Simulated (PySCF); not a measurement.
# Excited-state calculation of C₅H₆Cl (charge +1)

System: C₅H₆Cl, charge +1, SMILES ClCC[c+]1cc1.
Method: TDDFT PBE0/def2-SVPD, vertical, gas phase, core orbitals frozen in the response (PySCF 2.14.0).

The geometry comes from this level: GFN2-xTB.

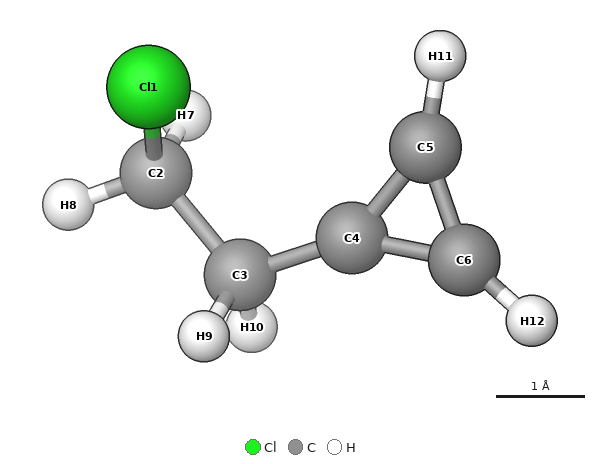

The structure as given in the input (ball-and-stick view, seen at a tilt; atoms are numbered from 1 in the order of the input). Bond lengths as drawn: C–C 1.37 to 1.53 Å, C–Cl 1.80 Å and C–H 1.07 to 1.10 Å.

**Input file**
```
{"job": {"kind": "uv", "xc": "PBE0", "basis": "def2-SVPD", "nstates": 6, "ntriplets": 2}, "charge": 1, "multiplicity": 1}
Cl    -1.051370     2.070883    -0.344828
C     -1.576963     0.354178    -0.459194
C     -0.698248    -0.495206     0.458629
C      0.701126    -0.303391     0.220588
C      1.712537     0.337406    -0.492542
C      2.044063    -0.525035     0.512475
H     -1.486033     0.051600    -1.501388
H     -2.619842     0.303815    -0.150560
H     -0.887886    -0.242398     1.512570
H     -0.942391    -1.563488     0.377832
H      2.010851     1.019234    -1.259616
H      2.795355    -1.008285     1.100006
```

The first line tells a small driver script what to run in PySCF; the rest is the geometry in Å.

Command:
```bash
OMP_NUM_THREADS=1 python <driver script> task.json out
```

**Output**
```
coarse grid: 10776 points
cycle   1  E = -653.2254660536  dE =  1.109e+00  |g| = 2.607e-01  |ddm| = 5.569e+00
cycle   2  E = -653.2310477642  dE = -5.582e-03  |g| = 2.618e-01  |ddm| = 1.390e+00
cycle   3  E = -653.2496248279  dE = -1.858e-02  |g| = 5.042e-02  |ddm| = 5.729e-01
cycle   4  E = -653.2501129264  dE = -4.881e-04  |g| = 2.623e-02  |ddm| = 1.107e-01
cycle   5  E = -653.2502911457  dE = -1.782e-04  |g| = 4.617e-03  |ddm| = 5.164e-02
cycle   6  E = -653.2502956628  dE = -4.517e-06  |g| = 1.832e-03  |ddm| = 1.079e-02
final grid: 100024 points
cycle   7  E = -653.3257573764  dE = -2.413e-05  |g| = 5.886e-03  |ddm| = 8.922e-02
cycle   8  E = -653.3257543634  dE =  3.013e-06  |g| = 6.886e-03  |ddm| = 2.330e-02
cycle   9  E = -653.3257664362  dE = -1.207e-05  |g| = 1.301e-03  |ddm| = 1.225e-02
cycle  10  E = -653.3257668664  dE = -4.303e-07  |g| = 1.054e-04  |ddm| = 2.467e-03
cycle  11  E = -653.3257668689  dE = -2.515e-09  |g| = 3.627e-05  |ddm| = 3.120e-04
cycle  12  E = -653.3257668692  dE = -2.997e-10  |g| = 1.262e-05  |ddm| = 9.057e-05
```

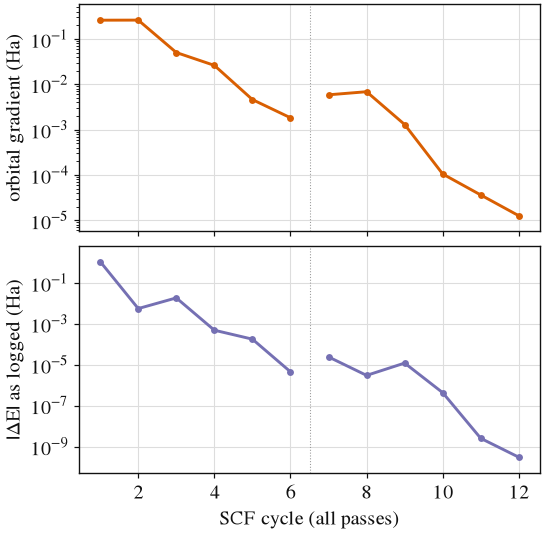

Convergence of the self-consistent field: orbital gradient and size of the energy change against the SCF cycle. The dotted line marks the change from a coarse to the final integration grid. The first 6 cycles use a coarse grid, the final grid takes over at cycle 7, and the field converges after 12 cycles in all.

```
converged SCF energy = -653.3257668692

Static polarisability (au): isotropic 60.940, principal 47.681 63.538 71.601

Singlet excitations
state   eV       nm        f      main configurations
  1   4.5862    270.3   0.00028   H->L+1 0.85, H->L 0.15
  2   4.6256    268.0   0.00218   H->L 0.80, H->L+1 0.14
  3   4.6983    263.9   0.00356   H-1->L+1 0.93
  4   4.7875    259.0   0.02147   H-1->L 0.99
  5   6.7277    184.3   0.00098   H-3->L+1 0.64, H-3->L 0.13
  6   6.8693    180.5   0.00021   H-3->L 0.66, H-3->L+1 0.13

Triplet excitations (Tamm-Dancoff, eV): 4.5563 4.5880
```

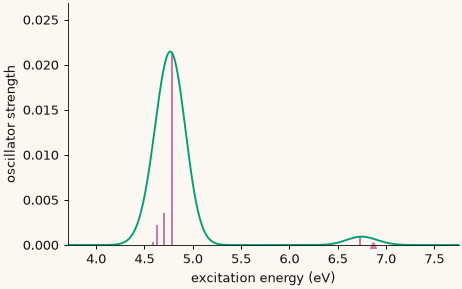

Computed excitations as sticks (degenerate states added up, dark ones marked on the axis), with a Gaussian envelope of 0.35 eV full width at half maximum, scaled to the tallest. Of the 6 states the lowest lies at 4.59 eV (f = 0.000); the strongest line is at 4.79 eV, or 259 nm (f = 0.021).

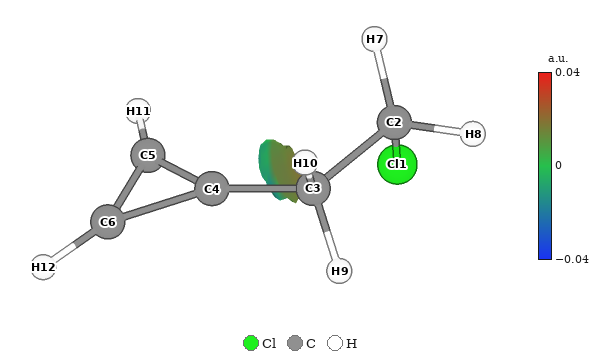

Non-covalent interaction (NCI) plot: the surface where the reduced density gradient is 0.4, for densities under 0.05 a.u., coloured by sign(λ₂)ρ; seen at an oblique angle.

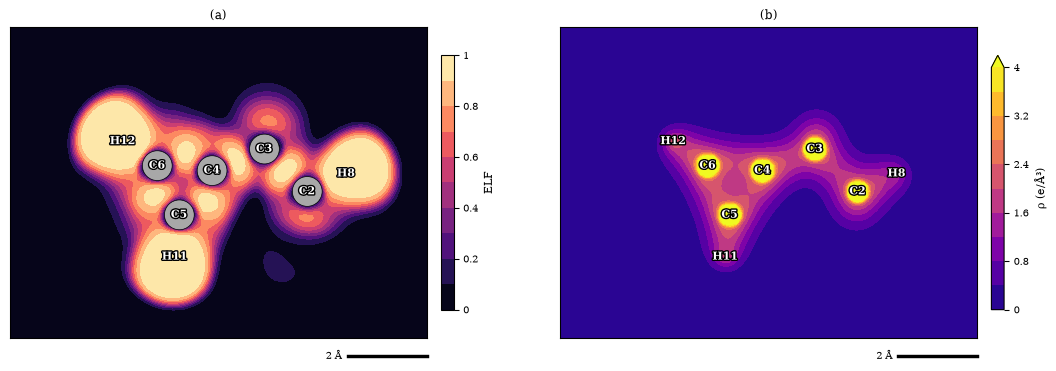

(a) ELF; (b) electron density on the plane of atoms C3, C4 and C6. Grey discs, where drawn, cover atomic cores. Atoms in the plane: C and H. C–C (1.37 Å): ρ at the midpoint is about 2.1 e/Å³; the ELF peaks at about 0.85 between the atoms (localised, shared-pair bonding). C–C (1.43 Å): ρ at the midpoint is about 1.9 e/Å³; the ELF peaks at about 0.95 between the atoms (localised, shared-pair bonding). C–C (1.53 Å): ρ is about 1.6 e/Å³ halfway; the ELF peaks at about 0.95 between the atoms, which marks a covalent bond.

**Key numbers**

| quantity | value |
| --- | --- |
| outcome | converged |
| total energy | −653.325767 hartree |
| HOMO | −12.69 eV |
| LUMO | −7.10 eV |
| mean polarisability | 60.94 a.u. |
| lowest singlet excitation | 4.59 eV |
| hardware | 1 CPU thread, shared host |
| wall time | 17 s |
| peak memory | 0.73 GiB |

Hardware used: one thread of Arm Neoverse V2. The machine was shared with other jobs.
